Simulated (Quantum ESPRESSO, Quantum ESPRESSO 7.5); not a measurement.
# 2H-MoSe2, 1 layer: a series in biaxial strain

Wanted: a table for 2H-MoSe2, 1 layer against biaxial strain, and what can be fitted to it.

Calculated with Quantum ESPRESSO 7.5; plane-wave DFT, PBE, GBRV ultrasoft pseudopotentials.

### Step 1. The structure

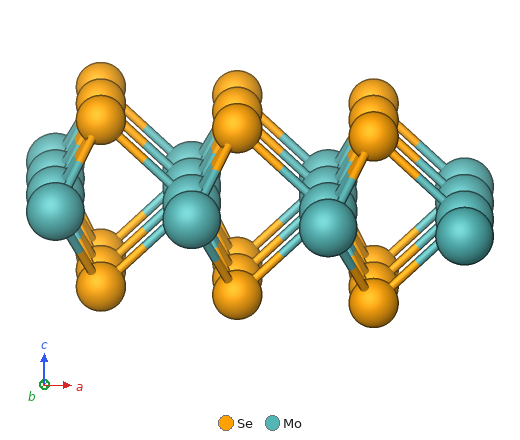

The cell as given, nearly edge on (selenium orange, molybdenum teal). 3×3×1 cells are drawn. Bonds to atoms that aren't drawn are left out. Some periodic images of atoms are drawn too.

The cell holds 3 atoms: 2 Se and 1 Mo. Cell: a = 3.320 Å, b = 3.320 Å, c = 18.531 Å, α = 90.0°, β = 90.0°, γ = 120.0°. It derives from MoSe2. Vacuum lies along c.

Set-up: Cell and atoms are first relaxed; each strained cell is then held and the atoms relax in it. A periodic run with 15 Å of vacuum in the starting cell gives the vacuum levels, and bands follow along a path. The bands are repeated with spin-orbit coupling and fully relativistic files.

Members -2, -1, 0, 1 and 2 took the same steps and show in the table alone.

### Step 2. Relaxing cell and ions of the reference

What the set-up leaves free in this member is relaxed.

The input, ref.relax.in:

```
&control
  prefix = 'ref.relax'
  outdir = './out'
  pseudo_dir = './pseudo'
  nstep = 80
  forc_conv_thr = 0.0004
  calculation = 'vc-relax'
  etot_conv_thr = 1e-06
/
&system
  ibrav = 0
  nat = 3
  ntyp = 2
  ecutwfc = 50
  ecutrho = 250
  occupations = 'smearing'
  smearing = 'fd'
  degauss = 0.004
/
&electrons
  conv_thr = 1e-09
  mixing_beta = 0.4
  electron_maxstep = 120
  mixing_mode = 'plain'
/
&ions
/
&cell
  cell_dofree = '2Dxy'
  press_conv_thr = 0.3
/
ATOMIC_SPECIES
  Se  78.9710  se_pbe_v1.uspp.F.UPF
  Mo  95.9500  mo_pbe_v1.uspp.F.UPF
CELL_PARAMETERS angstrom
  3.32000000000000 0.00000000000000 0.00000000000000
  -1.66000000000000 2.87520434056434 0.00000000000000
  0.00000000000000 0.00000000000000 18.53106367355032
ATOMIC_POSITIONS crystal
  Se  0.333333333300 0.666666666700 0.404725823197
  Mo  0.000000000000 0.000000000000 0.500000000000
  Se  0.333333333300 0.666666666700 0.595274176803
K_POINTS automatic
  12 12 1 0 0 0
```

The run is started by

```
> OMP_NUM_THREADS=1 mpirun -n 4 pw.x -nk 4 -in ref.relax.in > ref.relax.out
```

Output:

```text
Program PWSCF v.7.5 starts
[citation notice left out]

     Parallel version (MPI & OpenMP), running on       4 processor cores
     Number of MPI processes:                 4
     Threads/MPI process:                     1

     MPI processes distributed on     1 nodes
[...]
Current dimensions of program PWSCF are:
     Max number of different atomic species (ntypx) = 10
     Max number of k-points (npk) =  40000
     Max angular momentum in pseudopotentials (lmaxx) =  4
     Message from routine setup:
     using ibrav=0 with symmetry is DISCOURAGED, use correct ibrav instead

     K-points division:     npool     =       4
     Subspace diagonalization in iterative solution of the eigenvalue problem:
     a serial algorithm will be used

     G-vector sticks info
     --------------------
     sticks:   dense  smooth     PW     G-vecs:    dense   smooth      PW
     Sum         673     547    163                79713    57055    9369

     Using Slab Decomposition

     bravais-lattice index     =            0
     lattice parameter (alat)  =       6.2739  a.u.
     unit-cell volume          =    1193.7235 (a.u.)^3
     number of atoms/cell      =            3
     number of atomic types    =            2
     number of electrons       =        26.00
     number of Kohn-Sham states=           17
     kinetic-energy cutoff     =      50.0000  Ry
     charge density cutoff     =     250.0000  Ry
     scf convergence threshold =      1.0E-09
     mixing beta               =       0.4000
     number of iterations used =            8  plain     mixing
     energy convergence thresh.=      1.0E-06
     force convergence thresh. =      4.0E-04
     press convergence thresh. =      3.0E-01
     Exchange-correlation= SLA  PW   PBE  PBE
                           (   1   4   3   4   0   0   0)
     nstep                     =           80

     celldm(1)=   6.273891  celldm(2)=   0.000000  celldm(3)=   0.000000
     celldm(4)=   0.000000  celldm(5)=   0.000000  celldm(6)=   0.000000

     crystal axes: (cart. coord. in units of alat)
               a(1) = (   1.000000   0.000000   0.000000 )
               a(2) = (  -0.500000   0.866025   0.000000 )
               a(3) = (   0.000000   0.000000   5.581646 )

     reciprocal axes: (cart. coord. in units 2 pi/alat)
               b(1) = (  1.000000  0.577350 -0.000000 )
               b(2) = (  0.000000  1.154701  0.000000 )
               b(3) = (  0.000000 -0.000000  0.179159 )

     PseudoPot. # 1 for Se read from file:
     ./pseudo/se_pbe_v1.uspp.F.UPF
     Pseudo is Ultrasoft + core correction, Zval =  6.0
     Generated by new atomic code, or converted to UPF format
     Using radial grid of  877 points,  6 beta functions with:
                l(1) =   0
                l(2) =   0
                l(3) =   1
                l(4) =   1
                l(5) =   2
                l(6) =   2
     Q(r) pseudized with  8 coefficients,  rinner =    1.300   1.300   1.300
                                                       1.300   1.300

     PseudoPot. # 2 for Mo read from file:
     ./pseudo/mo_pbe_v1.uspp.F.UPF
     Pseudo is Ultrasoft + core correction, Zval = 14.0
     Generated by new atomic code, or converted to UPF format
     Using radial grid of  889 points,  6 beta functions with:
                l(1) =   0
                l(2) =   0
                l(3) =   1
                l(4) =   1
                l(5) =   2
                l(6) =   2
     Q(r) pseudized with  6 coefficients,  rinner =    1.000   1.000   1.000
                                                       1.000   1.000

     atomic species   valence    mass     pseudopotential
     Se                6.00    78.97100     Se( 1.00)
     Mo               14.00    95.95000     Mo( 1.00)

     12 Sym. Ops. (no inversion) found

   Cartesian axes

     site n.     atom                  positions (alat units)
         1        Se     tau(   1) = (  -0.0000000   0.5773503   2.2590361  )
         2        Mo     tau(   2) = (   0.0000000   0.0000000   2.7908228  )
         3        Se     tau(   3) = (  -0.0000000   0.5773503   3.3226095  )

     number of k points=    19  Fermi-Dirac smearing, width (Ry)=  0.0040
                       cart. coord. in units 2pi/alat
        k(    1) = (   0.0000000   0.0000000   0.0000000), wk =   0.0138889
        k(    2) = (   0.0000000   0.0962250   0.0000000), wk =   0.0833333
        k(    3) = (   0.0000000   0.1924501   0.0000000), wk =   0.0833333
        k(    4) = (   0.0000000   0.2886751   0.0000000), wk =   0.0833333
        k(    5) = (   0.0000000   0.3849002   0.0000000), wk =   0.0833333
        k(    6) = (   0.0000000   0.4811252   0.0000000), wk =   0.0833333
        k(    7) = (   0.0000000  -0.5773503   0.0000000), wk =   0.0416667
        k(    8) = (   0.0833333   0.1443376   0.0000000), wk =   0.0833333
        k(    9) = (   0.0833333   0.2405626   0.0000000), wk =   0.1666667
        k(   10) = (   0.0833333   0.3367877   0.0000000), wk =   0.1666667
[...]
k(   19) = (   0.3333333   0.5773503   0.0000000), wk =   0.0277778

     Dense  grid:    79713 G-vectors     FFT dimensions: (  32,  32, 180)

     Smooth grid:    57055 G-vectors     FFT dimensions: (  30,  30, 160)

     Estimated max dynamical RAM per process >     131.68 MB

     Estimated total dynamical RAM >     468.34 MB

     Initial potential from superposition of free atoms

     starting charge      25.9988, renormalised to      26.0000

     negative rho (up, down):  2.161E-03 0.000E+00
     Starting wfcs are   21 randomized atomic wfcs

     total cpu time spent up to now is        1.4 secs

     per-process dynamical memory:    64.9 Mb

     Self-consistent Calculation

     iteration #  1     ecut=    50.00 Ry     beta= 0.40
     Davidson diagonalization with overlap
     ethr =  1.00E-02,  avg # of iterations =  2.0

     Threshold (ethr) on eigenvalues was too large:
     Diagonalizing with lowered threshold

     Davidson diagonalization with overlap
     ethr =  7.50E-04,  avg # of iterations =  1.1

     negative rho (up, down):  2.243E-03 0.000E+00

     total cpu time spent up to now is        3.6 secs

     total energy              =    -226.60569065 Ry
     estimated scf accuracy    <       0.21110964 Ry

     iteration #  2     ecut=    50.00 Ry     beta= 0.40
[...]
negative rho (up, down):  2.174E-03 0.000E+00

[...]
total energy              =    -226.60759146 Ry
     estimated scf accuracy    <       0.70126758 Ry

[...]
Se               0.3333333333        0.6666666667        0.4079111218
Mo               0.0000000000        0.0000000000        0.5000000000
Se               0.3333333333        0.6666666667        0.5920888782

[...]
NEW-OLD atomic charge density approx. for the potential
     New effective cutoffs (rho, wfc):  251.83   50.46

     negative rho (up, down):  2.203E-03 0.000E+00

     total cpu time spent up to now is       33.5 secs

     per-process dynamical memory:    68.7 Mb

     Self-consistent Calculation

     iteration #  1     ecut=    50.00 Ry     beta= 0.40
     Davidson diagonalization with overlap
     ethr =  1.00E-06,  avg # of iterations =  7.8

     negative rho (up, down):  2.194E-03 0.000E+00

     total cpu time spent up to now is       35.8 secs

     total energy              =    -226.69390535 Ry
     estimated scf accuracy    <       0.00061624 Ry

[...]
iteration #  8     ecut=    50.00 Ry     beta= 0.40
[...]
negative rho (up, down):  2.181E-03 0.000E+00

[...]
End of self-consistent calculation

[...]
the Fermi energy is     0.8202 ev

!    total energy              =    -226.69414767 Ry
     estimated scf accuracy    <          2.1E-10 Ry
     smearing contrib. (-TS)   =      -0.00000001 Ry
     internal energy E=F+TS    =    -226.69414766 Ry

     The total energy is F=E-TS. E is the sum of the following terms:
     one-electron contribution =    -891.44632272 Ry
     hartree contribution      =     447.29755813 Ry
     xc contribution           =     -78.76028429 Ry
     ewald contribution        =     296.21490122 Ry

     convergence has been achieved in   8 iterations

     negative rho (up, down):  2.181E-03 0.000E+00

     Forces acting on atoms (cartesian axes, Ry/au):

     atom    1 type  1   force =    -0.00000000   -0.00000000    0.01955839
     atom    2 type  2   force =     0.00000000    0.00000000    0.00000000
     atom    3 type  1   force =    -0.00000000   -0.00000000   -0.01955839

     Total force =     0.027660     Total SCF correction =     0.000022

     Computing stress (Cartesian axis) and pressure

     negative rho (up, down):  2.181E-03 0.000E+00
          total   stress  (Ry/bohr**3)                   (kbar)     P=       -6.74
  -0.00001509  -0.00000000   0.00000000           -2.22       -0.00        0.00
   0.00000000  -0.00001509   0.00000000            0.00       -2.22        0.00
   0.00000000   0.00000000  -0.00010720            0.00        0.00      -15.77

     Energy error            =      3.6E-03 Ry
     Gradient error          =      2.0E-02 Ry/Bohr
     Cell gradient error     =      2.2E+00 kbar

     number of scf cycles    =   3
     number of bfgs steps    =   2

     enthalpy           old  =    -226.6905730859 Ry
     enthalpy           new  =    -226.6941476706 Ry

     CASE: enthalpy          _new < enthalpy          _old

     new trust radius        =       0.0602055013 bohr
     new conv_thr            =       0.0000000005 Ry

     new unit-cell volume =   1178.75605 a.u.^3 (   174.67363 Ang^3 )
     density =      2.41363 g/cm^3

CELL_PARAMETERS (angstrom)
   3.299120492   0.000000000   0.000000000
  -1.649560246   2.857122156   0.000000000
   0.000000000   0.000000000  18.531063674

ATOMIC_POSITIONS (crystal)
Se               0.3333333333        0.6666666667        0.4096303636
Mo               0.0000000000        0.0000000000        0.5000000000
Se               0.3333333333        0.6666666667        0.5903696364

[...]
NEW-OLD atomic charge density approx. for the potential
     New effective cutoffs (rho, wfc):  252.58   50.63

     negative rho (up, down):  2.187E-03 0.000E+00

     total cpu time spent up to now is       47.7 secs

     per-process dynamical memory:    68.7 Mb

[...]
!    total energy              =    -226.69527692 Ry
[...]
Total force =     0.000944     Total SCF correction =     0.000013
[...]
number of bfgs steps    =   3
[...]
new trust radius        =       0.0052346366 bohr
[...]
!    total energy              =    -226.69532523 Ry
[...]
Total force =     0.001148     Total SCF correction =     0.000000
[...]
number of bfgs steps    =   4
[...]
new trust radius        =       0.0057581003 bohr
[...]
!    total energy              =    -226.69536791 Ry
[...]
Total force =     0.001833     Total SCF correction =     0.000007
[...]
number of bfgs steps    =   5
[...]
new trust radius        =       0.0086371504 bohr
[...]
!    total energy              =    -226.69542027 Ry
[...]
Total force =     0.001926     Total SCF correction =     0.000008
[...]
number of bfgs steps    =   6
[...]
new trust radius        =       0.0129557256 bohr
[...]
!    total energy              =    -226.69546767 Ry
[...]
Total force =     0.001249     Total SCF correction =     0.000005
[...]
number of bfgs steps    =   7
[...]
new trust radius        =       0.0074547313 bohr
[...]
!    total energy              =    -226.69547628 Ry
[...]
Total force =     0.000334     Total SCF correction =     0.000005
[...]
number of bfgs steps    =   8
[...]
new trust radius        =       0.0004488558 bohr
[...]
!    total energy              =    -226.69547643 Ry
[...]
Total force =     0.000117     Total SCF correction =     0.000000
[...]
Self-consistent Calculation

     iteration #  1     ecut=    50.00 Ry     beta= 0.40
     Davidson diagonalization with overlap
     ethr =  1.00E-06,  avg # of iterations = 12.6

     negative rho (up, down):  2.309E-03 0.000E+00

     total cpu time spent up to now is      143.2 secs

     total energy              =    -226.62021325 Ry
     estimated scf accuracy    <       0.20994560 Ry

[...]
iteration # 13     ecut=    50.00 Ry     beta= 0.40
[...]
negative rho (up, down):  2.281E-03 0.000E+00

[...]
End of self-consistent calculation

          k = 0.0000 0.0000 0.0000 (  7057 PWs)   bands (ev):

   -60.8550 -34.9921 -34.8304 -34.8304 -14.1601 -13.1633  -5.3640  -2.1217
    -2.1217  -1.8182  -1.1475  -1.1475  -0.2488   2.8377   2.8377   3.0741
     3.0741

          k =-0.0000 0.0963 0.0000 (  7059 PWs)   bands (ev):

   -60.8536 -34.9887 -34.8467 -34.8341 -14.0679 -13.1126  -5.2495  -2.3649
    -2.1168  -2.0285  -1.3008  -0.9953  -0.2793   2.5689   2.6600   2.9322
     2.9805

          k =-0.0000 0.1925 0.0000 (  7088 PWs)   bands (ev):

   -60.8497 -34.9795 -34.8912 -34.8444 -13.8041 -12.9681  -4.9438  -2.9652
    -2.6631  -1.7678  -1.6657  -1.0104  -0.4406   2.0635   2.3062   2.5962
     3.3017

          k =-0.0000 0.2888 0.0000 (  7102 PWs)   bands (ev):

   -60.8443 -34.9669 -34.9514 -34.8583 -13.4097 -12.7536  -4.6299  -3.6265
    -3.3109  -2.0794  -1.3989  -1.3278  -0.7713   1.8307   2.2373   2.5171
     3.6232

          k =-0.0000 0.3851 0.0000 (  7112 PWs)   bands (ev):

   -60.8390 -35.0109 -34.9543 -34.8722 -12.9620 -12.5144  -4.8643  -3.9837
    -3.8163  -2.4307  -1.6404  -1.0239  -0.9711   1.9372   1.9871   2.9788
     3.8491

          k =-0.0000 0.4814 0.0000 (  7120 PWs)   bands (ev):

   -60.8350 -35.0541 -34.9450 -34.8824 -12.5855 -12.3192  -5.3777  -4.5039
    -3.7804  -2.6600  -1.8148  -0.8319  -0.7593   1.8881   2.1638   3.3748
     3.9691

[...]
-60.8317 -3
[key lines of the parts left out:]
total energy              =    -226.69547386 Ry
the Fermi energy is     0.7321 ev
convergence has been achieved in   6 iterations
```

The job ended after 2.7 min (4 MPI ranks of Arm Neoverse V1, shared host; peak memory 0.61 GiB; 11 min of CPU time).

The steps of the relaxation:

| step | energy less that of the first step (eV) | largest force (eV/Å) | volume (Å³) |
| --- | --- | --- | --- |
| 1 | 0.0000 | 1.3657 | 176.89 |
| 2 | -0.0721 | 0.9730 | 176.03 |
| 3 | -0.1207 | 0.5029 | 175.23 |
| 4 | -0.1361 | 0.0172 | 174.67 |
| 5 | -0.1368 | 0.0209 | 174.94 |
| 6 | -0.1373 | 0.0333 | 175.23 |
| 7 | -0.1381 | 0.0350 | 175.67 |
| 8 | -0.1387 | 0.0227 | 176.34 |
| 9 | -0.1388 | 0.0061 | 176.72 |
| 10 | -0.1388 | 0.0021 | 176.71 |
| 11 | -0.1388 | 0.0021 | 176.71 |

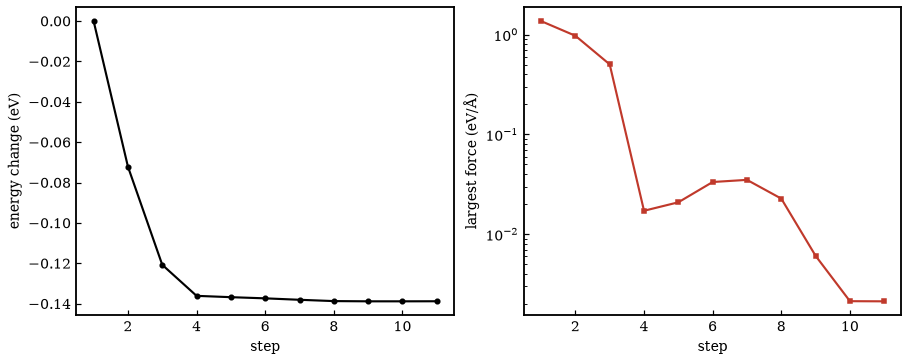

Energy and largest force along the relaxation.

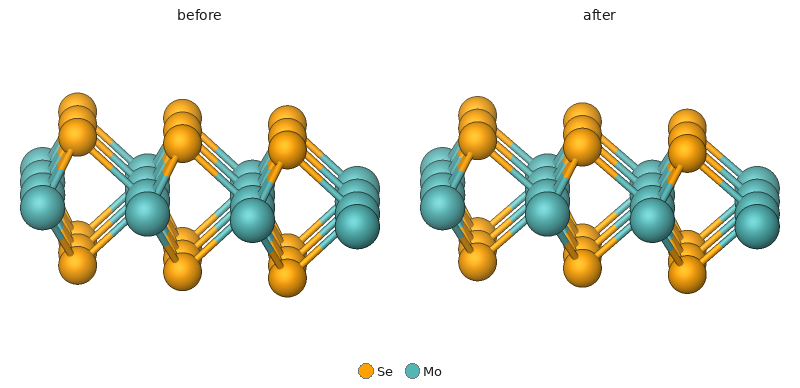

Before and after, at one scale. Bonds to atoms that aren't drawn are left out.

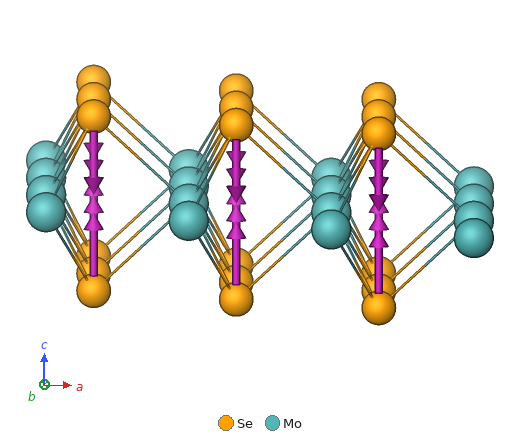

Displacements in the relaxation, exaggerated, measured against the changing cell; the longest in the cell stands for 0.10 Å. Bonds to atoms that aren't drawn are left out. 3×3×1 cells are drawn. Some periodic images of atoms are drawn too.

| cell as run | before | after | change |
| --- | --- | --- | --- |
| a (Å) | 3.320 | 3.318 | -0.1 % |
| b (Å) | 3.320 | 3.318 | -0.1 % |

The atoms that moved most (Å, along periodic axes as changes of fractional coordinates times the final cell, across vacuum about the mean position):

| atom | dx | dy | dz | length |
| --- | --- | --- | --- | --- |
| Se1 | 0.000 | 0.000 | 0.096 | 0.096 |
| Se3 | 0.000 | 0.000 | -0.096 | 0.096 |

The relaxed structure:

```
CELL_PARAMETERS angstrom
3.31834 0.00000 0.00000
-1.65917 2.87376 0.00000
0.00000 0.00000 18.53106
ATOMIC_POSITIONS crystal
Se 0.33333 0.66667 0.40993
Mo 0.00000 0.00000 0.50000
Se 0.33333 0.66667 0.59007
```

 The last row is no step: it is a fresh SCF in the final cell with a new plane-wave basis, +0 meV from the row before.

Numbers from this step:

* free energy: -3084.3490 eV
* Fermi energy: 0.7321 eV

(Part 1 of 7 ends here.)

[Logs are printed without paths, hosts, clocks, repeated set-up lines and the standing remarks that a program may print on its own settings, such as how far it seeks lower states.]

[Hosts, paths, dates, database ids (printed as entryN), source tags and the programs' standing remarks are cut or masked in the printed files.]

[Maps of the electrostatic potential energy from the unnamed code leave out the sawtooth potential of an applied field or a dipole correction, so their vacuum need not be flat; planar profiles and work functions include it.]
